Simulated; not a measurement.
# Single-point calculation of ICl

ICl (iodine monochloride), multiplicity 3, computed with HF/STO-3G, UHF.

The geometry is that of the parent species in another charge or spin state. The geometry comes from this level: PBE0-D4/def2-TZVP.

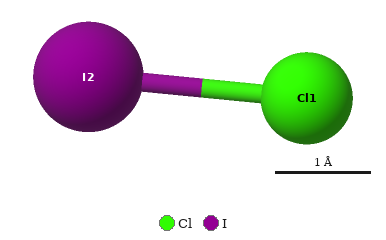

Figure 1. The input geometry (ball-and-stick view, seen at an oblique angle; atoms are numbered from 1 in the order of the input). Bond lengths as drawn: Cl–I 2.31 Å.

## Input
```yaml
crystal:
  periodic: [false, false, false]
  atoms:
    - {symbol: Cl, position_ang: [-0.000000, 0.000000, -0.002580]}
    - {symbol: I, position_ang: [0.000000, -0.000000, 2.309100]}
basis:
  gaussian:
    orbitals: STO-3G
magnetization:
  spin_polarized: true
  initial_magnetization: 2
output: {orbitals: {seedname: orbitals}}
hamiltonian:
  xc: hf
accuracy: high
```

Machine: 1 thread of Arm Neoverse V2, 24 GiB of memory available, shared host.

Launch command:
```bash
dft run job.yaml --threads 1 --pin off --max-ram 3480MiB --events-out events.jsonl --progress --plain --runs-dir runs
```

## The program's output
```
Functional definition: HF
  name "HF"
  exchange = exact_x
  correlation = 0
485 factors; integrals over basis functions are off by at most 9.6e-9 eV
mean field evaluation 1: about -198783.0173 eV, gradient 3.1e0 eV
mean field evaluation 2: about -198783.1147 eV, gradient 3.1e0 eV
mean field evaluation 4: about -198783.3201 eV, gradient 5.3e-1 eV
mean field evaluation 8: about -198783.3505 eV, gradient 4.1e-3 eV
mean field evaluation 16: about -198783.2910 eV, gradient 1.0e0 eV
mean field -198783.35052254 eV, -7305.1533915091 hartree, gradient 9.6e-9 eV, S^2 2.000000; 0 other end points of the search recorded, 0 dependent functions left out
reference -198783.35052254 eV, -7305.1533915091 hartree; 36, 34 occupied and 0, 2 virtual orbitals, 485 factors
Total energy: -198783.35052254 eV, -7305.1533915091 hartree
```

## Summary

```json
{"quantity": "outcome", "value": "converged"}
{"quantity": "total energy", "value": "−7305.153392 hartree"}
{"quantity": "basis functions", "value": "36"}
{"quantity": "⟨S²⟩", "value": "2.000"}
{"quantity": "SCF solution under orbital rotations", "value": "stable"}
{"quantity": "HOMO (either spin)", "value": "−5.24 eV"}
{"quantity": "LUMO (either spin)", "value": "0.61 eV"}
{"quantity": "peak memory", "value": "0.098 GiB"}
```

The run behind this (2 atoms in its input) needed 0.42 s of wall time on one thread of Arm Neoverse V2. The machine was shared, so the time is rough. The program was a development build.
